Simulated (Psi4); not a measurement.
Run report: SiH₃, field calculation

SiH₃, multiplicity 2, SMILES [SiH3], computed with HF/DZVP, UHF, in an applied electric field (Psi4 1.11).

The geometry comes from this level: GFN2-xTB.

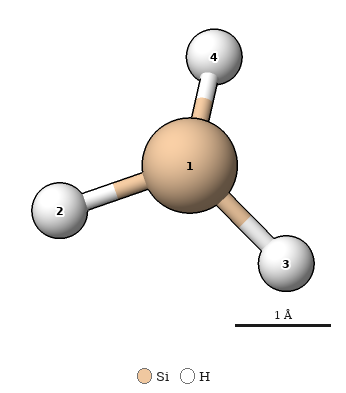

The input geometry (ball-and-stick view, seen at a tilt; atoms are numbered from 1 in the order of the input). Bond lengths as drawn: H–Si 1.45 Å.

Input (calc.inp)
```
memory 1.6 GB

molecule geom {
  0 2
  Si
  H 1 1.44856
  H 1 1.448505 2 115.41497
  H 1 1.448248 3 115.32937 2 -138.56431
  symmetry c1
  no_reorient
  no_com
}

set globals {
  reference      uhf
  scf_type       disk_df
  perturb_h      true
  perturb_with   dipole
  perturb_dipole [0.0, 0.0, -0.005]
}

result, w = energy('scf/DZVP', return_wfn=True)
```

Command:
```bash
psi4 -n 1 calc.inp calc.out
```

The program's output
```
Psi4 1.11 release

   => Loading Basis Set <=

    Name: DZVP
    Role: ORBITAL
    Keyword: BASIS

         ---------------------------------------------------------
                                   SCF
                              UHF Reference
                        1 Threads,   1525 MiB Core
         ---------------------------------------------------------

  ==> Geometry <==

    Molecular point group: c1
    Full point group: C1

    Geometry (in Angstrom), charge = 0, multiplicity = 2:

       Center              X                  Y                   Z               Mass
    ------------   -----------------  -----------------  -----------------  -----------------
         SI          -0.028162844415    -0.010647649310    -0.006710671131    27.976926534650
         H           -0.028162844415    -0.010647649310     1.441849328869     1.007825032230
         H           -0.028162844415     1.297675659934    -0.628367210961     1.007825032230
         H            0.838117968253    -0.991452396802    -0.627195860645     1.007825032230

  Running in c1 symmetry.

  Rotational constants: A =      5.12191  B =      5.11559  C =      2.79067 [cm^-1]
  Rotational constants: A = 153551.10069  B = 153361.39160  C =  83662.17825 [MHz]
  Nuclear repulsion =   15.991994253063487

  Charge       = 0
  Multiplicity = 2
  Electrons    = 17
  Nalpha       = 9
  Nbeta        = 8

  ==> Algorithm <==

  SCF Algorithm Type is DISK_DF.
  DIIS enabled.
  MOM disabled.
  Fractional occupation disabled.
  Guess Type is SAD.
  Energy threshold   = 1.00e-06
  Density threshold  = 1.00e-06
  Integral threshold = 1.00e-12

  ==> Primary Basis <==

  Basis Set: DZVP
    Blend: DZVP
    Number of shells: 14
    Number of basis functions: 24
    Number of Cartesian functions: 25
    Spherical Harmonics?: true
    Max angular momentum: 2

   => Loading Basis Set <=

    Name: (DZVP AUX)
    Role: JKFIT
    Keyword: DF_BASIS_SCF

  ==> Integral Setup <==

  ==> DiskDFJK: Density-Fitted J/K Matrices <==

    J tasked:                  Yes
    K tasked:                  Yes
    wK tasked:                  No
    Integrals threads:           1
    Memory [MiB]:             1144
    Algorithm:                Core
    Integral Cache:           NONE
    Schwarz Cutoff:          1E-12
    Fitting Condition:       1E-10

   => Auxiliary Basis Set <=

  Basis Set: (DZVP AUX)
    Blend: DGAUSS-DZVP-MIX
    Number of shells: 56
    Number of basis functions: 182
    Number of Cartesian functions: 215
    Spherical Harmonics?: true
    Max angular momentum: 4

  Perturbing V by -0.005000 mu(z).
  Minimum eigenvalue in the overlap matrix is 3.6626066635E-02.
  Reciprocal condition number of the overlap matrix is 1.0323607985E-02.
    Using symmetric orthogonalization.

  ==> Pre-Iterations <==

  SCF Guess: Superposition of Atomic Densities via on-the-fly atomic UHF (no occupation information).

   -------------------------
    Irrep   Nso     Nmo
   -------------------------
     A         24      24
   -------------------------
    Total      24      24
   -------------------------

  ==> Iterations <==

                           Total Energy        Delta E     RMS |[F,P]|

   @DF-UHF iter SAD:  -290.04710963636830   -2.90047e+02   0.00000e+00
   @DF-UHF iter   1:  -290.54888527163229   -5.01776e-01   4.06785e-03 DIIS/ADIIS
   @DF-UHF iter   2:  -290.56204431384612   -1.31590e-02   1.35876e-03 DIIS/ADIIS
   @DF-UHF iter   3:  -290.56410327710125   -2.05896e-03   3.70946e-04 DIIS/ADIIS
   @DF-UHF iter   4:  -290.56430047309351   -1.97196e-04   1.29050e-04 DIIS/ADIIS
   @DF-UHF iter   5:  -290.56432856239735   -2.80893e-05   3.09778e-05 DIIS
   @DF-UHF iter   6:  -290.56432999293003   -1.43053e-06   5.62598e-06 DIIS
   @DF-UHF iter   7:  -290.56433002752709   -3.45971e-08   9.42728e-07 DIIS
  Energy and wave function converged.

  ==> Post-Iterations <==

   @Spin Contamination Metric:   5.965411869E-03
   @S^2 Expected:                7.500000000E-01
   @S^2 Observed:                7.559654119E-01
   @S   Expected:                5.000000000E-01
   @S   Observed:                5.000000000E-01

    Orbital Energies [Eh]
    ---------------------

    Alpha Occupied:

       1A    -68.794965     2A     -6.136176     3A     -4.259327
       4A     -4.248988     5A     -4.248914     6A     -0.738456
       7A     -0.505738     8A     -0.500333     9A     -0.314692

    Alpha Virtual:

      10A      0.144092    11A      0.152148    12A      0.186582
      13A      0.296151    14A      0.332167    15A      0.335606
      16A      0.341885    17A      0.775191    18A      0.775351
      19A      0.825084    20A      0.827002    21A      0.855903
      22A      1.168316    23A      1.440037    24A      1.444833

    Beta Occupied:

       1A    -68.788534     2A     -6.127680     3A     -4.244588
       4A     -4.244459     5A     -4.234933     6A     -0.691978
       7A     -0.501236     8A     -0.496296

    Beta Virtual:

       9A      0.046273    10A      0.155195    11A      0.163164
      12A      0.232231    13A      0.336326    14A      0.354906
      15A      0.360128    16A      0.380572    17A      0.820540
      18A      0.820679    19A      0.842136    20A      0.843849
      21A      0.904214    22A      1.181033    23A      1.444811
      24A      1.449088

    Final Occupation by Irrep:
              A
    DOCC [     8 ]
    SOCC [     1 ]
    NA   [     9 ]
    NB   [     8 ]

  @DF-UHF Final Energy:  -290.56433002752709

   => Energetics <=

    Nuclear Repulsion Energy =             15.9919942530634867
    One-Electron Energy =                -434.0353640114706764
    Two-Electron Energy =                 127.4790397308801175
    Total Energy =                       -290.5643300275270917

  UHF NO Occupations:
  HONO-2 :    7  A 1.9996156
  HONO-1 :    8  A 1.9977302
  HONO-0 :    9  A 1.0000000
  LUNO+0 :   10  A 0.0022698
  LUNO+1 :   11  A 0.0003844
  LUNO+2 :   12  A 0.0003301
  LUNO+3 :   13  A 0.0000008

Computation Completed

Properties will be evaluated at   0.000000,   0.000000,   0.000000 [a0]

Properties computed using the SCF density matrix

 Multipole Moments:

 ------------------------------------------------------------------------------------
     Multipole            Electronic (a.u.)      Nuclear  (a.u.)        Total (a.u.)
 ------------------------------------------------------------------------------------

 L = 1.  Multiply by 2.5417464519 to convert [e a0] to [Debye]
 Dipole X            :         -0.6543774            0.7322924            0.0779150
 Dipole Y            :         -0.2472096            0.2768610            0.0296514
 Dipole Z            :         -0.0463937            0.1744914            0.1280976
 Magnitude           :                                                    0.1528364

 ------------------------------------------------------------------------------------

	total time  =          0 seconds =       0.00 minutes

    Psi4 run time: 0:00:00.46
```

Key numbers

```json
{"quantity": "outcome", "value": "converged"}
{"quantity": "total energy", "value": "−290.564330 hartree"}
{"quantity": "basis functions", "value": "24"}
{"quantity": "⟨S²⟩", "value": "0.756"}
{"quantity": "dipole moment", "value": "0.39 D"}
{"quantity": "hardware", "value": "1 thread of Intel Xeon (Granite Rapids), 64 GiB of memory available, shared host"}
{"quantity": "wall time", "value": "1.2 s"}
{"quantity": "peak memory", "value": "0.19 GiB"}
```
